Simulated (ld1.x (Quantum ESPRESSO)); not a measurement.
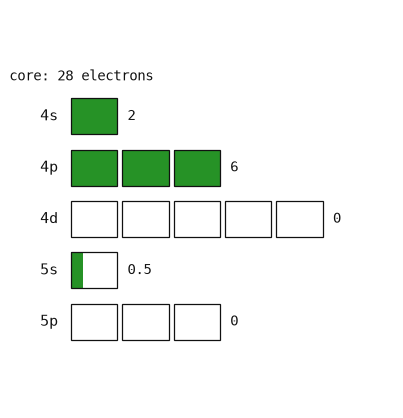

Fig. 1: The valence shells of the reference configuration: a box for each of the 2l + 1 orbitals, shaded by the share of the shell that is filled, with the electron count at the right.

Pseudopotential generation for Sr (part 1 of 2)

- system: strontium (Sr, Z = 38), core [Ar] 3d10, reference valence 4s2 4p6 4d0 5s0.5 5p0 (an ion of charge +1.5), valence charge 10.
- method: PAW potential, PBE, scalar-relativistic, made with ld1.x (Quantum ESPRESSO) 7.5

### Input file
```
 &input
   title='Sr', zed=38., rel=1, dft='PBE', iswitch=3,
   config='[Kr] 4d0 5s0.5 5p0',
   nld=3, rlderiv=3.70, eminld=-6.0, emaxld=5.0, deld=0.02
 /
 &inputp
   pseudotype=3, lpaw=.true., tm=.true., lloc=-1, rcloc=2.66,
   nlcc=.true., new_core_ps=.true.,
   which_augfun='PSQ', rmatch_augfun_nc=.true.,
   file_pseudopw='Sr.UPF', file_wfcaegen='ae.wfc', file_wfcncgen='nc.wfc', file_beta='beta', file_chi='chi', file_wfcusgen='us.wfc'
 /
6
4S  1  0   2.00   0.00  1.92  2.12  0.0
5S  2  0   0.50   0.00  1.92  2.12  0.0
4P  2  1   6.00   0.00  1.98  2.32  0.0
5P  3  1   0.00   0.00  1.98  2.32  0.0
4D  3  2   0.00   0.00  2.56  3.40  0.0
4D  3  2   0.00   0.10  2.56  3.40  0.0
 &test
   configts(1)='4s2 4p6 4d0 5s0.5 5p0'
 /
```

### Input of the test run
```
 &input
   title='Sr', zed=38., rel=1, dft='PBE', iswitch=2,
   config='[Kr] 4d0 5s0.5 5p0'
 /
 &test
   file_pseudo='Sr.UPF', nconf=8,
   configts(1)='4s2 4p6 4d0 5s0.5 5p0',
   configts(2)='4s2 4p6 4d0 5s2 5p0',
   configts(3)='4s2 4p6 4d0 5s1 5p0',
   configts(4)='4s2 4p6 4d0 5s0 5p0',
   configts(5)='4s2 4p6 4d1 5s0 5p0',
   configts(6)='4s2 4p6 4d0 5s0 5p2',
   configts(7)='4s1 4p6 4d0 5s2 5p0',
   configts(8)='4s2 4p6 4d0 5s0 5p1'
 /
```

Launched with:
```bash
ld1.x < Sr.in > Sr.out
```

### Log
```
     Program LD1 v.7.5
     --------------------------- All-electron run ----------------------------

     Sr
     scalar relativistic calculation

     atomic number is 38.00
     dft =PBE   lsd =0 sic =0 latt =0  beta=0.20 tr2=1.0E-14
     Exchange-correlation= PBE
                           (   1   4   3   4   0   0   0)
     mesh =1221 r(mesh) = 100.72700 a.u. xmin = -7.00 dx = 0.01250
     1 Ry =  13.60569312 eV, c = 137.03599908

     n l     nl                  e(Ry)          e(Ha)          e(eV)
     1 0     1S 1( 2.00)     -1172.1236      -586.0618    -15947.5539
     2 0     2S 1( 2.00)      -159.3554       -79.6777     -2168.1412
     2 1     2P 1( 6.00)      -141.6764       -70.8382     -1927.6060
     3 0     3S 1( 2.00)       -25.2740       -12.6370      -343.8700
     3 1     3P 1( 6.00)       -19.5685        -9.7842      -266.2425
     4 0     4S 1( 2.00)        -3.7370        -1.8685       -50.8446
     4 1     4P 1( 6.00)        -2.4026        -1.2013       -32.6895
     3 2     3D 1(10.00)       -10.1503        -5.0752      -138.1020
     4 2     4D 1( 0.00)        -0.7309        -0.3655        -9.9449
     5 0     5S 1( 0.50)        -0.8075        -0.4038       -10.9869
     5 1     5P 1( 0.00)        -0.5671        -0.2835        -7.7152

     final scf error:  9.3E-15 reached in  28 iterations

     Etot =   -6358.203007 Ry,   -3179.101503 Ha,  -86507.758926 eV

     Ekin =    6520.297171 Ry,    3260.148585 Ha,   88713.162377 eV
     Encl =  -15285.838913 Ry,   -7642.919456 Ha, -207974.433372 eV
     Eh   =    2616.738753 Ry,    1308.369377 Ha,   35602.544460 eV
     Exc  =    -209.400018 Ry,    -104.700009 Ha,   -2849.032391 eV

     normalization and overlap integrals

     s(1S/1S) =  1.000000  <r> =   0.0392  <r2> =    0.0021  r(max) =   0.0257
     s(2S/2S) =  1.000000  <r> =   0.1725  <r2> =    0.0351  r(max) =   0.1459
     s(2P/2P) =  1.000000  <r> =   0.1504  <r2> =    0.0277  r(max) =   0.1165
     s(3S/3S) =  1.000000  <r> =   0.4920  <r2> =    0.2779  r(max) =   0.4382
     s(3P/3P) =  1.000000  <r> =   0.4985  <r2> =    0.2901  r(max) =   0.4328
     s(4S/4S) =  1.000000  <r> =   1.3540  <r2> =    2.0826  r(max) =   1.1911
     s(4P/4P) =  1.000000  <r> =   1.5555  <r2> =    2.7821  r(max) =   1.3330
     s(3D/3D) =  1.000000  <r> =   0.4982  <r2> =    0.3026  r(max) =   0.3772
     s(4D/4D) =  1.000000  <r> =   2.6052  <r2> =    8.1849  r(max) =   1.9395
     s(5S/5S) =  1.000000  <r> =   3.7202  <r2> =   15.5667  r(max) =   3.3198
     s(5P/5P) =  1.000000  <r> =   4.5662  <r2> =   23.4474  r(max) =   4.0549

     ------------------------ End of All-electron run ------------------------

     --------------------- Generating PAW atomic setup --------------------

      Generating local potential from pseudized AE potential:
      Matching radius rcloc =   2.6600

      Local pseudo, rcloc= 2.684 Estimated cut-off energy=     3.21 Ry

      Computing core charge for nlcc:

       r > 0.88 : true rho core
      Core charge pseudized with two Bessel functions
      Integrated core pseudo-charge :  13.83
      Wfc-us  4S rcutus= 2.143  Estimated cut-off energy=    11.82 Ry
      Wfc-us  5S rcutus= 2.143  Estimated cut-off energy=    23.98 Ry
      Wfc-us  4P rcutus= 2.310  Estimated cut-off energy=    15.70 Ry
      Wfc-us  5P rcutus= 2.310  Estimated cut-off energy=    28.79 Ry
      Wfc-us  4D rcutus= 3.362  Estimated cut-off energy=    10.29 Ry
      Wfc-us  4D rcutus= 3.362  Estimated cut-off energy=    18.51 Ry

     Required augmentation: PSQ   radius:    3.400000
      Problem with multipole  6  2:  6  2 l3=  4     -0.0000108

     Q pseudized with Bessel functions
     Expected ecutrho=     109.9567 due to l1=  1   l2=  2

     Estimated PAW energy = -259.348447 Ryd

     The PAW screened D coefficients
     0.94038     0.83900     0.00000     0.00000     0.00000     0.00000
     0.83900     0.33272     0.00000     0.00000     0.00000     0.00000
     0.00000     0.00000    -1.06703    -0.16151     0.00000     0.00000
     0.00000     0.00000    -0.16151    -0.17929     0.00000     0.00000
     0.00000     0.00000     0.00000     0.00000    -0.36210    -0.11050
     0.00000     0.00000     0.00000     0.00000    -0.11050    -0.47766

     The PAW descreened D coefficients (US)
    -1.45495    -0.81573     0.00000     0.00000     0.00000     0.00000
    -0.81573    -0.67671     0.00000     0.00000     0.00000     0.00000
     0.00000     0.00000    -0.62212    -0.56368     0.00000     0.00000
     0.00000     0.00000    -0.56368    -0.62396     0.00000     0.00000
     0.00000     0.00000     0.00000     0.00000     0.55329     0.25093
     0.00000     0.00000     0.00000     0.00000     0.25093    -0.89463

     ------------------- End of pseudopotential generation -------------------

     --------------------------- All-electron run ----------------------------

     Sr
     scalar relativistic calculation

     atomic number is 38.00
     dft = SLA  PW   PBX  PBC   lsd =0 sic =0 latt =0  beta=0.20 tr2=1.0E-14
     Exchange-correlation=  SLA  PW   PBX  PBC
                           (   1   4   3   4   0   0   0)
     mesh =1221 r(mesh) = 100.72700 a.u. xmin = -7.00 dx = 0.01250
     1 Ry =  13.60569312 eV, c = 137.03599908

     n l     nl                  e(Ry)          e(Ha)          e(eV)
     1 0     1S 1( 2.00)     -1172.1236      -586.0618    -15947.5539
     2 0     2S 1( 2.00)      -159.3554       -79.6777     -2168.1412
     2 1     2P 1( 6.00)      -141.6764       -70.8382     -1927.6060
     3 0     3S 1( 2.00)       -25.2740       -12.6370      -343.8700
     3 1     3P 1( 6.00)       -19.5685        -9.7842      -266.2425
     4 0     4S 1( 2.00)        -3.7370        -1.8685       -50.8446
     4 1     4P 1( 6.00)        -2.4026        -1.2013       -32.6895
     3 2     3D 1(10.00)       -10.1503        -5.0752      -138.1020
     4 2     4D 1( 0.00)        -0.7309        -0.3655        -9.9449
     5 0     5S 1( 0.50)        -0.8075        -0.4038       -10.9869
     5 1     5P 1( 0.00)        -0.5671        -0.2835        -7.7152

     final scf error:  9.3E-15 reached in  28 iterations

     Etot =   -6358.203007 Ry,   -3179.101503 Ha,  -86507.758926 eV

     Ekin =    6520.297171 Ry,    3260.148585 Ha,   88713.162377 eV
     Encl =  -15285.838913 Ry,   -7642.919456 Ha, -207974.433372 eV
     Eh   =    2616.738753 Ry,    1308.369377 Ha,   35602.544460 eV
     Exc  =    -209.400018 Ry,    -104.700009 Ha,   -2849.032391 eV

     normalization and overlap integrals

     s(1S/1S) =  1.000000  <r> =   0.0392  <r2> =    0.0021  r(max) =   0.0257
     s(2S/2S) =  1.000000  <r> =   0.1725  <r2> =    0.0351  r(max) =   0.1459
     s(2P/2P) =  1.000000  <r> =   0.1504  <r2> =    0.0277  r(max) =   0.1165
     s(3S/3S) =  1.000000  <r> =   0.4920  <r2> =    0.2779  r(max) =   0.4382
     s(3P/3P) =  1.000000  <r> =   0.4985  <r2> =    0.2901  r(max) =   0.4328
     s(4S/4S) =  1.000000  <r> =   1.3540  <r2> =    2.0826  r(max) =   1.1911
     s(4P/4P) =  1.000000  <r> =   1.5555  <r2> =    2.7821  r(max) =   1.3330
     s(3D/3D) =  1.000000  <r> =   0.4982  <r2> =    0.3026  r(max) =   0.3772
     s(4D/4D) =  1.000000  <r> =   2.6052  <r2> =    8.1849  r(max) =   1.9395
     s(5S/5S) =  1.000000  <r> =   3.7202  <r2> =   15.5667  r(max) =   3.3198
     s(5P/5P) =  1.000000  <r> =   4.5662  <r2> =   23.4474  r(max) =   4.0549

     ------------------------ End of All-electron run ------------------------

     Computing logarithmic derivative in   3.69206
     Computing logarithmic derivative in   3.69206
     Computing the partial wave expansion
     R is outside the sphere for l=    0 j= 0.00
     R is outside the sphere for l=    0 j= 0.00
     R is outside the sphere for l=    1 j= 0.00
     R is outside the sphere for l=    1 j= 0.00
     R is outside the sphere for l=    2 j= 0.00
     R is outside the sphere for l=    2 j= 0.00

     ---------------------- Testing the pseudopotential ----------------------

     Sr
     scalar relativistic calculation

     atomic number is 38.00   valence charge is 10.00
     dft = SLA  PW   PBX  PBC   lsd =0 sic =0 latt =0  beta=0.20 tr2=1.0E-14
     mesh =1221 r(mesh) = 100.72700 xmin = -7.00 dx = 0.01250

     n l     nl             e AE (Ry)        e PS (Ry)    De AE-PS (Ry)
     1 0     4S   1( 2.00)       -3.73701       -3.73700       -0.00001
     2 1     4P   1( 6.00)       -2.40264       -2.40263       -0.00001
     3 2     4D   1( 0.00)       -0.73094       -0.73093       -0.00001
     2 0     5S   1( 0.50)       -0.80752       -0.80752       -0.00000
     3 1     5P   1( 0.00)       -0.56705       -0.56705       -0.00000

     eps = 3.0E-16  iter =  4

     Etot =   -6358.203007 Ry,   -3179.101503 Ha,  -86507.758926 eV
     Etotps =  -259.348445 Ry,    -129.674223 Ha,   -3528.615356 eV

     Ekin =      92.550989 Ry,      46.275494 Ha,    1259.220353 eV
     Encl =    -183.335542 Ry,     -91.667771 Ha,   -2494.407125 eV
     Ehrt =      40.836165 Ry,      20.418082 Ha,     555.604323 eV
     Ecxc =    -209.400056 Ry,    -104.700028 Ha,   -2849.032907 eV
     (Ecc =     -42.072442 Ry,     -21.036221 Ha,    -572.424732 eV)

     ---------------------- End of pseudopotential test ----------------------
```

### Output of the test run (extracts)
```
     ---------------------- Testing the pseudopotential ----------------------

     Sr
     scalar relativistic calculation

     atomic number is 38.00   valence charge is 10.00
     dft =SLA  PW   PBX  PBC   lsd =0 sic =0 latt =0  beta=0.20 tr2=1.0E-14
     mesh =1221 r(mesh) = 100.72700 xmin = -7.00 dx = 0.01250

     n l     nl             e AE (Ry)        e PS (Ry)    De AE-PS (Ry)
     1 0     4S   1( 2.00)       -3.73701       -3.73700       -0.00001
     2 1     4P   1( 6.00)       -2.40264       -2.40263       -0.00001
     3 2     4D   1( 0.00)       -0.73094       -0.73093       -0.00001
     2 0     5S   1( 0.50)       -0.80752       -0.80752       -0.00000
     3 1     5P   1( 0.00)       -0.56705       -0.56705       -0.00000

     eps = 3.0E-16  iter =  4

     Etot =   -6358.203007 Ry,   -3179.101503 Ha,  -86507.758926 eV
     Etotps =  -259.348445 Ry,    -129.674223 Ha,   -3528.615356 eV

     Ekin =      92.550989 Ry,      46.275494 Ha,    1259.220353 eV
     Encl =    -183.335542 Ry,     -91.667771 Ha,   -2494.407125 eV
     Ehrt =      40.836165 Ry,      20.418082 Ha,     555.604323 eV
     Ecxc =    -209.400056 Ry,    -104.700028 Ha,   -2849.032907 eV
     (Ecc =     -42.072442 Ry,     -21.036221 Ha,    -572.424732 eV)

     ---------------------- End of pseudopotential test ----------------------

     ---------------------- Testing the pseudopotential ----------------------

     Sr
     scalar relativistic calculation

     atomic number is 38.00   valence charge is 10.00
     dft =SLA  PW   PBX  PBC   lsd =0 sic =0 latt =0  beta=0.20 tr2=1.0E-14
     mesh =1221 r(mesh) = 100.72700 xmin = -7.00 dx = 0.01250

     n l     nl             e AE (Ry)        e PS (Ry)    De AE-PS (Ry)
     1 0     4S   1( 2.00)       -3.00610       -3.00636        0.00026
     2 1     4P   1( 6.00)       -1.67738       -1.67748        0.00009
     3 2     4D   1( 0.00)       -0.09418       -0.09417       -0.00001
     2 0     5S   1( 2.00)       -0.25916       -0.25922        0.00007
     3 1     5P   1( 0.00)       -0.09440       -0.09435       -0.00004

     eps = 3.8E-15  iter = 14

     Etot =   -6358.990249 Ry,   -3179.495124 Ha,  -86518.469900 eV
     Etotps =  -260.135817 Ry,    -130.067908 Ha,   -3539.328091 eV
     dEtot_ae =      -0.787242 Ry
     dEtot_ps =      -0.787371 Ry,   Delta E=       0.000129 Ry

     Ekin =      93.465158 Ry,      46.732579 Ha,    1271.658251 eV
     Encl =    -191.206109 Ry,     -95.603055 Ha,   -2601.491647 eV
     Ehrt =      47.450437 Ry,      23.725219 Ha,     645.596090 eV
     Ecxc =    -209.845302 Ry,    -104.922651 Ha,   -2855.090786 eV
     (Ecc =     -42.072442 Ry,     -21.036221 Ha,    -572.424732 eV)

     ---------------------- End of pseudopotential test ----------------------

     ---------------------- Testing the pseudopotential ----------------------

     Sr
     scalar relativistic calculation

     atomic number is 38.00   valence charge is 10.00
     dft =SLA  PW   PBX  PBC   lsd =0 sic =0 latt =0  beta=0.20 tr2=1.0E-14
     mesh =1221 r(mesh) = 100.72700 xmin = -7.00 dx = 0.01250

     n l     nl             e AE (Ry)        e PS (Ry)    De AE-PS (Ry)
     1 0     4S   1( 2.00)       -3.47143       -3.47153        0.00010
     2 1     4P   1( 6.00)       -2.13981       -2.13985        0.00004
     3 2     4D   1( 0.00)       -0.49904       -0.49902       -0.00001
     2 0     5S   1( 1.00)       -0.61357       -0.61361        0.00004
     3 1     5P   1( 0.00)       -0.39857       -0.39855       -0.00002

     eps = 7.7E-15  iter = 12

     Etot =   -6358.557701 Ry,   -3179.278851 Ha,  -86512.584789 eV
     Etotps =  -259.703178 Ry,    -129.851589 Ha,   -3533.441746 eV
     dEtot_ae =      -0.354694 Ry
     dEtot_ps =      -0.354733 Ry,   Delta E=       0.000039 Ry

     Ekin =      92.966354 Ry,      46.483177 Ha,    1264.871686 eV
     Encl =    -186.246419 Ry,     -93.123209 Ha,   -2534.011618 eV
     Ehrt =      43.130734 Ry,      21.565367 Ha,     586.823531 eV
     Ecxc =    -209.553848 Ry,    -104.776924 Ha,   -2851.125344 eV
     (Ecc =     -42.072442 Ry,     -21.036221 Ha,    -572.424732 eV)

     ---------------------- End of pseudopotential test ----------------------

     ---------------------- Testing the pseudopotential ----------------------

     Sr
     scalar relativistic calculation

     atomic number is 38.00   valence charge is 10.00
     dft =SLA  PW   PBX  PBC   lsd =0 sic =0 latt =0  beta=0.20 tr2=1.0E-14
     mesh =1221 r(mesh) = 100.72700 xmin = -7.00 dx = 0.01250

     n l     nl             e AE (Ry)        e PS (Ry)    De AE-PS (Ry)
     1 0     4S   1( 2.00)       -4.02216       -4.02214       -0.00001
     2 1     4P   1( 6.00)       -2.68392       -2.68394        0.00002
     3 2     4D   1( 0.00)       -0.97686       -0.97691        0.00004
     2 0     5S   1( 0.00)       -0.99935       -0.99935        0.00000
     3 1     5P   1( 0.00)       -0.72096       -0.72101        0.00004

     eps = 6.6E-15  iter =  7

     Etot =   -6357.748724 Ry,   -3178.874362 Ha,  -86501.578090 eV
     Etotps =  -258.894140 Ry,    -129.447070 Ha,   -3522.434214 eV
     dEtot_ae =       0.454283 Ry
     dEtot_ps =       0.454306 Ry,   Delta E=      -0.000023 Ry

     Ekin =      92.018750 Ry,      46.009375 Ha,    1251.978876 eV
     Encl =    -180.158374 Ry,     -90.079187 Ha,   -2451.179552 eV
     Ehrt =      38.490132 Ry,      19.245066 Ha,     523.684919 eV
     Ecxc =    -209.244647 Ry,    -104.622324 Ha,   -2846.918457 eV
     (Ecc =     -42.072442 Ry,     -21.036221 Ha,    -572.424732 eV)

     ---------------------- End of pseudopotential test ----------------------

     ---------------------- Testing the pseudopotential ----------------------

     Sr
     scalar relativistic calculation

     atomic number is 38.00   valence charge is 10.00
     dft =SLA  PW   PBX  PBC   lsd =0 sic =0 latt =0  beta=0.20 tr2=1.0E-14
     mesh =1221 r(mesh) = 100.72700 xmin = -7.00 dx = 0.01250

     n l     nl             e AE (Ry)        e PS (Ry)    De AE-PS (Ry)
     1 0     4S   1( 2.00)       -3.32041       -3.32003       -0.00038
     2 1     4P   1( 6.00)       -1.99911       -1.99903       -0.00008
     3 2     4D   1( 1.00)       -0.40920       -0.40953        0.00033
     2 0     5S   1( 0.00)       -0.55275       -0.55278        0.00003
     3 1     5P   1( 0.00)       -0.35334       -0.35345        0.00011

     eps = 7.4E-16  iter = 11

     Etot =   -6358.428050 Ry,   -3179.214025 Ha,  -86510.820795 eV
     Etotps =  -259.573501 Ry,    -129.786751 Ha,   -3531.677399 eV
     dEtot_ae =      -0.225043 Ry
     dEtot_ps =      -0.225056 Ry,   Delta E=       0.000013 Ry

     Ekin =      92.736751 Ry,      46.368375 Ha,    1261.747773 eV
     Encl =    -186.982447 Ry,     -93.491224 Ha,   -2544.025798 eV
     Ehrt =      44.422581 Ry,      22.211291 Ha,     604.400007 eV
     Ecxc =    -209.750386 Ry,    -104.875193 Ha,   -2853.799380 eV
     (Ecc =     -42.072442 Ry,     -21.036221 Ha,    -572.424732 eV)

     ---------------------- End of pseudopotential test ----------------------

     ---------------------- Testing the pseudopotential ----------------------

     Sr
     scalar relativistic calculation

     atomic number is 38.00   valence charge is 10.00
     dft =SLA  PW   PBX  PBC   lsd =0 sic =0 latt =0  beta=0.20 tr2=1.0E-14
     mesh =1221 r(mesh) = 100.72700 xmin = -7.00 dx = 0.01250

     n l     nl             e AE (Ry)        e PS (Ry)    De AE-PS (Ry)
     1 0     4S   1( 2.00)       -3.19309       -3.19270       -0.00039
     2 1     4P   1( 6.00)       -1.86001       -1.85980       -0.00021
     3 2     4D   1( 0.00)       -0.21958       -0.21963        0.00005
     2 0     5S   1( 0.00)       -0.34784       -0.34777       -0.00006
     3 1     5P   1( 2.00)       -0.16686       -0.16686       -0.00000

     eps = 3.8E-15  iter =  9

     Etot =   -6358.644305 Ry,   -3179.322153 Ha,  -86513.763095 eV
     Etotps =  -259.789815 Ry,    -129.894908 Ha,   -3534.620500 eV
     dEtot_ae =      -0.441298 Ry
     dEtot_ps =      -0.441370 Ry,   Delta E=       0.000072 Ry

     Ekin =      93.074936 Ry,      46.537468 Ha,    1266.349018 eV
     Encl =    -188.927849 Ry,     -94.463925 Ha,   -2570.494339 eV
     Ehrt =      45.785073 Ry,      22.892536 Ha,     622.937651 eV
     Ecxc =    -209.721975 Ry,    -104.860987 Ha,   -2853.412830 eV
     (Ecc =     -42.072442 Ry,     -21.036221 Ha,    -572.424732 eV)

     ---------------------- End of pseudopotential test ----------------------
```

(Continued in part 2.) Outcome of the run: generated.

Timing: the run behind this took 2.3 s on one thread (processor not recorded).
